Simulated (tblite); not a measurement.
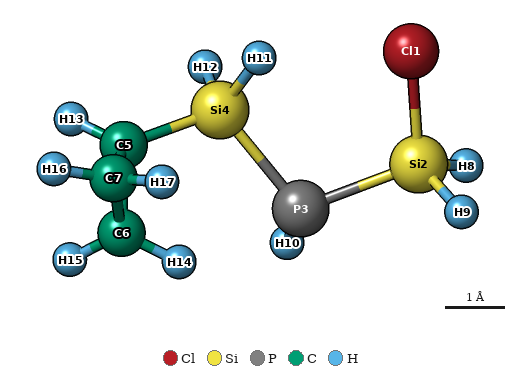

**Figure 1.** The input geometry (ball-and-stick view, seen at a tilt; atoms are numbered from 1 in the order of the input).

Geometry relaxation, with input and output: C3H10ClPSi2 (part 1 of 2)

- system: C3H10ClPSi2, SMILES Cl[SiH2]P[SiH2]C1CC1
- method: GFN2-xTB geometry optimisation, gas phase (tblite 0.8.0)

It belongs to a series of runs on one base structure; here: H on Si replaced by cPr.

The program's output
```
step      E/eV     max force
  0    -599.82537    1.378
  1    -599.98914    0.993
  2    -600.13972    0.960
  3    -600.19912    0.906
  4    -600.29189    0.695
  5    -600.33697    0.550
  6    -600.37266    0.500
  7    -600.39239    0.338
  8    -600.41490    0.405
  9    -600.43489    0.423
 10    -600.45556    0.330
 11    -600.46962    0.294
 12    -600.48088    0.265
 13    -600.49532    0.344
 14    -600.51077    0.339
 15    -600.52251    0.283
 16    -600.52902    0.157
 17    -600.53229    0.123
 18    -600.53467    0.125
 19    -600.53712    0.112
 20    -600.53943    0.120
 21    -600.54160    0.113
 22    -600.54348    0.106
 23    -600.54493    0.107
 24    -600.54586    0.066
 25    -600.54642    0.047
 26    -600.54687    0.067
 27    -600.54741    0.082
 28    -600.54806    0.072
 29    -600.54865    0.052
 30    -600.54904    0.044
 31    -600.54931    0.050
 32    -600.54963    0.055
 33    -600.55008    0.069
 34    -600.55066    0.075
 35    -600.55128    0.060
 36    -600.55187    0.052
 37    -600.55247    0.054
 38    -600.55312    0.063
 39    -600.55380    0.080
 40    -600.55448    0.083
 41    -600.55518    0.067
 42    -600.55604    0.084
 43    -600.55711    0.094
 44    -600.55826    0.086
 45    -600.55934    0.096
 46    -600.56038    0.098
 47    -600.56165    0.105
 48    -600.56339    0.124
 49    -600.56548    0.117
 50    -600.56771    0.107
 51    -600.57030    0.156
 52    -600.57374    0.184
 53    -600.57756    0.173
 54    -600.58002    0.215
 55    -600.58079    0.166
 56    -600.58393    0.100
 57    -600.58546    0.099
 58    -600.59018    0.104
 59    -600.59401    0.121
 60    -600.59812    0.134
 61    -600.60054    0.105
 62    -600.60348    0.122
 63    -600.60516    0.108
 64    -600.60693    0.117
 65    -600.60842    0.105
 66    -600.60979    0.121
 67    -600.61146    0.117
 68    -600.61422    0.126
 69    -600.61645    0.096
 70    -600.61740    0.058
 71    -600.61785    0.061
 72    -600.61831    0.063
 73    -600.61913    0.083
 74    -600.62038    0.109
 75    -600.62190    0.114
 76    -600.62322    0.086
 77    -600.62431    0.088
 78    -600.62524    0.110
 79    -600.62661    0.126
 80    -600.62815    0.098
 81    -600.62994    0.111
 82    -600.63172    0.117
 83    -600.63347    0.099
 84    -600.63487    0.104
 85    -600.63591    0.099
 86    -600.63669    0.061
 87    -600.63732    0.061
 88    -600.63784    0.057
 89    -600.63836    0.049
 90    -600.63889    0.041
 91    -600.63944    0.046
 92    -600.63999    0.052
 93    -600.64043    0.051
 94    -600.64069    0.037
 95    -600.64084    0.024
 96    -600.64094    0.024
 97    -600.64101    0.027
 98    -600.64112    0.023
 99    -600.64122    0.022
100    -600.64130    0.024
101    -600.64136    0.024
102    -600.64141    0.018
103    -600.64144    0.017
104    -600.64147    0.009
```

Trajectory as extended XYZ (Å, eV, eV/Å), 13 of the 105 frames kept, from step=0 to step=104
```
17
Properties=species:S:1:pos:R:3:forces:R:3 step=0 energy=-599.82537
Cl    2.9915    2.1390    0.0807    0.4340  -0.7720   0.1390
Si    3.2639    0.0780    0.2606    0.8230   0.5020  -0.2600
P     1.3537   -0.9028   -0.1420   -0.6370  -1.1520   0.4060
Si   -0.0519    0.6849   -0.8237    0.2690   0.3640  -0.9120
C    -1.8178    0.2473   -0.4316   -0.0170  -0.3230  -0.6540
C    -1.9364   -1.0428    0.3585   -0.3200   0.4110  -0.1590
C    -2.3419    0.2805    0.9579   -1.0410  -0.3400   0.5310
H     4.3582   -0.3832   -0.6119   -0.1570   0.2090   0.0220
H     3.7088   -0.1956    1.6446   -0.2770   0.1210  -0.2130
H     1.4371   -1.9880   -1.0844    0.2120   1.2180   0.3910
H     0.3889    1.9338   -0.2319   -0.1150   0.1080   0.2210
H     0.0276    0.8263   -2.2778    0.0350   0.0130  -0.1900
H    -2.5590    0.3761   -1.2618    0.6870  -0.0550   0.9240
H    -0.9764   -1.4352    0.7552   -1.0440  -0.1380  -0.4400
H    -2.6973   -1.7172   -0.0432    0.4520  -0.0400   0.6450
H    -3.4372    0.5181    1.0283    1.2180  -0.2880   0.2710
H    -1.7188    0.5931    1.8127   -0.5210   0.1600  -0.7240
17
Properties=species:S:1:pos:R:3:forces:R:3 step=9 energy=-600.43489
Cl    3.1402    2.0643    0.0899    0.1230  -0.1410  -0.0390
Si    3.2774    0.0317    0.2268    0.0990   0.3770   0.1640
P     1.2763   -0.9209    0.0395   -0.0030   0.2200   0.1480
Si   -0.0155    0.6863   -0.8910   -0.2580  -0.0040   0.1560
C    -1.7925    0.1900   -0.4503    0.1110   0.0040   0.0390
C    -1.9931   -1.0656    0.3524   -0.0590  -0.0520   0.0290
C    -2.3507    0.2589    0.9507    0.1790  -0.1750  -0.0690
H     4.3550   -0.3533   -0.6798   -0.1020  -0.0790  -0.0570
H     3.6589   -0.1872    1.6219    0.0650  -0.1010  -0.0100
H     1.5221   -1.6847   -1.0681    0.0580  -0.0660  -0.2640
H     0.3416    1.9349   -0.2156   -0.0410   0.0320  -0.0550
H     0.0770    0.8273   -2.3548    0.1000  -0.0730   0.1200
H    -2.5151    0.4016   -1.2308   -0.0180  -0.1470   0.0220
H    -1.0899   -1.5490    0.7293   -0.2990   0.0710  -0.1030
H    -2.7620   -1.7725    0.0551    0.0230   0.2110   0.1350
H    -3.4005    0.4968    1.0607    0.0620   0.0350  -0.0290
H    -1.7362    0.6534    1.7541   -0.0410  -0.1120  -0.1870
17
Properties=species:S:1:pos:R:3:forces:R:3 step=17 energy=-600.53229
Cl    3.2853    2.1022    0.0649    0.0410  -0.0140   0.0590
Si    3.3147    0.0914    0.2722   -0.0260   0.0540   0.0040
P     1.3089   -0.8580    0.0762   -0.0580  -0.0280   0.0540
Si   -0.0368    0.6877   -0.8457   -0.0890   0.0010   0.0140
C    -1.8056    0.1362   -0.4722   -0.0230  -0.0500   0.0010
C    -2.0513   -1.0976    0.3510   -0.0180  -0.0140   0.0770
C    -2.3379    0.2444    0.9310    0.0220  -0.0280   0.0130
H     4.2624   -0.3947   -0.7227    0.0430  -0.0550  -0.0050
H     3.7133   -0.2476    1.6383    0.0930   0.0720  -0.0350
H     1.5695   -1.5130   -1.1045    0.0360  -0.0520  -0.0450
H     0.2776    1.9833   -0.2378   -0.0700   0.0170   0.0190
H     0.1605    0.7737   -2.2952    0.0100  -0.0110  -0.0520
H    -2.5367    0.3266   -1.2467    0.0180   0.0330  -0.0780
H    -1.1819   -1.6317    0.7132   -0.0480  -0.0150  -0.0010
H    -2.8898   -1.7391    0.1155    0.0610   0.0330  -0.0880
H    -3.3751    0.5214    1.0515    0.0230   0.0740   0.0600
H    -1.6840    0.6268    1.7010   -0.0180  -0.0150   0.0020
17
Properties=species:S:1:pos:R:3:forces:R:3 step=26 energy=-600.54687
Cl    3.3320    2.1122    0.0912   -0.0130   0.0000  -0.0010
Si    3.3178    0.1006    0.2713    0.0220   0.0190   0.0070
P     1.3079   -0.8524    0.0822    0.0260   0.0070   0.0610
Si   -0.0486    0.6839   -0.8433   -0.0210  -0.0090   0.0100
C    -1.8133    0.1242   -0.4751   -0.0080  -0.0200  -0.0040
C    -2.0744   -1.1042    0.3504   -0.0140   0.0020   0.0130
C    -2.3397    0.2418    0.9311    0.0120   0.0080  -0.0120
H     4.2498   -0.4237   -0.7208    0.0240  -0.0100  -0.0390
H     3.7767   -0.2159    1.6214    0.0170   0.0040   0.0250
H     1.5890   -1.4955   -1.1039    0.0010  -0.0360  -0.0060
H     0.2180    1.9905   -0.2361   -0.0060   0.0140   0.0120
H     0.1735    0.7579   -2.2904   -0.0100   0.0070  -0.0430
H    -2.5333    0.3149   -1.2615   -0.0170   0.0300   0.0110
H    -1.2193   -1.6564    0.7180   -0.0070   0.0070  -0.0070
H    -2.9121   -1.7340    0.0874   -0.0140   0.0250  -0.0070
H    -3.3632    0.5566    1.0761   -0.0010  -0.0140  -0.0250
H    -1.6676    0.6114    1.6921    0.0090  -0.0330   0.0040
17
Properties=species:S:1:pos:R:3:forces:R:3 step=35 energy=-600.55128
Cl    3.3341    2.1184    0.0931    0.0090  -0.0310  -0.0100
Si    3.3482    0.1043    0.2707   -0.0550   0.0220  -0.0090
P     1.3230   -0.8352    0.1075    0.0080   0.0350   0.0240
Si   -0.0498    0.6775   -0.8470    0.0120  -0.0230   0.0340
C    -1.8162    0.1226   -0.4798    0.0020  -0.0260   0.0080
C    -2.0924   -1.1095    0.3357   -0.0320   0.0190   0.0410
C    -2.3370    0.2358    0.9280    0.0030   0.0080   0.0170
H     4.2607   -0.4257   -0.7406    0.0000   0.0240   0.0150
H     3.8224   -0.1989    1.6212    0.0080  -0.0070  -0.0350
H     1.5932   -1.5170   -1.0613   -0.0010  -0.0140   0.0160
H     0.1918    1.9867   -0.2336    0.0220   0.0140  -0.0050
H     0.1620    0.7566   -2.2969    0.0120  -0.0060  -0.0100
H    -2.5413    0.3388   -1.2553    0.0090  -0.0020  -0.0060
H    -1.2440   -1.6737    0.7036   -0.0330   0.0160  -0.0460
H    -2.9441   -1.7226    0.0765    0.0250   0.0120  -0.0250
H    -3.3542    0.5696    1.0713   -0.0240  -0.0290  -0.0050
H    -1.6633    0.5842    1.6969    0.0360  -0.0130  -0.0040
17
Properties=species:S:1:pos:R:3:forces:R:3 step=43 energy=-600.55711
Cl    3.3416    2.1343    0.0705   -0.0010  -0.0130   0.0110
Si    3.3645    0.1229    0.2597   -0.0540   0.0180   0.0000
P     1.3281   -0.8054    0.1725   -0.0040   0.0490   0.0110
Si   -0.0501    0.6698   -0.8390    0.0670  -0.0410   0.0510
C    -1.8210    0.1276   -0.4774    0.0150  -0.0240  -0.0400
C    -2.1283   -1.1143    0.3114    0.0250   0.0050  -0.0170
C    -2.3359    0.2255    0.9323    0.0040  -0.0690   0.0070
H     4.2731   -0.3925   -0.7596   -0.0170  -0.0130  -0.0610
H     3.8930   -0.1949    1.5848   -0.0100   0.0150   0.0240
H     1.5907   -1.5631   -0.9504   -0.0270  -0.0040   0.0000
H     0.1927    1.9870   -0.2428    0.0080   0.0170  -0.0010
H     0.1609    0.7404   -2.2892    0.0310  -0.0290  -0.0180
H    -2.5366    0.3727   -1.2512   -0.0450   0.0300  -0.0220
H    -1.2889   -1.7097    0.6487   -0.0390   0.0170   0.0200
H    -2.9967   -1.7002    0.0385    0.0660   0.0470  -0.0050
H    -3.3485    0.5723    1.0785    0.0180   0.0050   0.0470
H    -1.6457    0.5396    1.7026   -0.0370  -0.0090  -0.0070
17
Properties=species:S:1:pos:R:3:forces:R:3 step=52 energy=-600.57374
Cl    3.3611    2.1789    0.0367   -0.0270   0.0400   0.0290
Si    3.3859    0.1701    0.2222   -0.1270   0.0060  -0.0120
P     1.3338   -0.7172    0.3668   -0.1070   0.0740   0.0150
Si   -0.0261    0.6536   -0.8030    0.0740  -0.0600   0.0400
C    -1.8190    0.1574   -0.4849    0.0260  -0.0220   0.0620
C    -2.1855   -1.1209    0.2193    0.0050   0.0060  -0.0130
C    -2.3232    0.1826    0.9319   -0.0280  -0.1530   0.0980
H     4.1909   -0.3149   -0.8913    0.0040  -0.0780  -0.0770
H     4.0220   -0.1520    1.4943    0.0600  -0.0100   0.0540
H     1.5146   -1.6502   -0.6317    0.0190  -0.0090  -0.0180
H     0.2211    2.0006   -0.2840   -0.0240   0.0510  -0.0050
H     0.2509    0.6157   -2.2421    0.0210  -0.0180  -0.0570
H    -2.5280    0.4831   -1.2379    0.0350   0.0080   0.0210
H    -1.4003   -1.7957    0.5394    0.0280   0.0950  -0.0840
H    -3.0816   -1.6302   -0.1106    0.0350   0.0180   0.0570
H    -3.3134    0.5544    1.1494   -0.0190   0.0560  -0.1000
H    -1.6103    0.3966    1.7156    0.0250  -0.0040  -0.0100
17
Properties=species:S:1:pos:R:3:forces:R:3 step=61 energy=-600.60054
Cl    3.3305    2.2122    0.0419   -0.0390   0.0630  -0.0060
Si    3.3360    0.2014    0.1810    0.0410  -0.0390   0.0410
P     1.2948   -0.6232    0.5711   -0.0280  -0.0160  -0.0390
Si    0.0187    0.6462   -0.7738    0.0130  -0.0110  -0.0150
C    -1.7838    0.1930   -0.4655   -0.0130   0.0460   0.0020
C    -2.1977   -1.1245    0.1272    0.0140   0.0760  -0.0010
C    -2.2999    0.1171    0.9468    0.0470  -0.0080   0.0060
H     3.9939   -0.2862   -1.0313   -0.0430  -0.0310   0.0140
H     4.1229   -0.1109    1.3712    0.0490  -0.0700  -0.0030
H     1.4155   -1.6933   -0.2995    0.0290   0.0650   0.0570
H     0.2485    2.0372   -0.3663   -0.0210  -0.0130  -0.0530
H     0.3792    0.4521   -2.1887   -0.0480   0.0290   0.0400
H    -2.4780    0.6170   -1.1796   -0.0290   0.0050  -0.0440
H    -1.4107   -1.8267    0.3767   -0.1040   0.0150   0.0000
H    -3.1130   -1.5759   -0.2298    0.0850  -0.0600  -0.0050
H    -3.2735    0.5394    1.1558    0.0360  -0.0830   0.0030
H    -1.5905    0.2372    1.7531    0.0120   0.0320   0.0020
```

Run time: the GFN2-xTB geometry optimisation behind this (17 atoms in its input) took 1.9 s on one thread of Arm Neoverse N1, with a peak memory of 0.18 GiB. The host was shared with other jobs, which can slow a run.
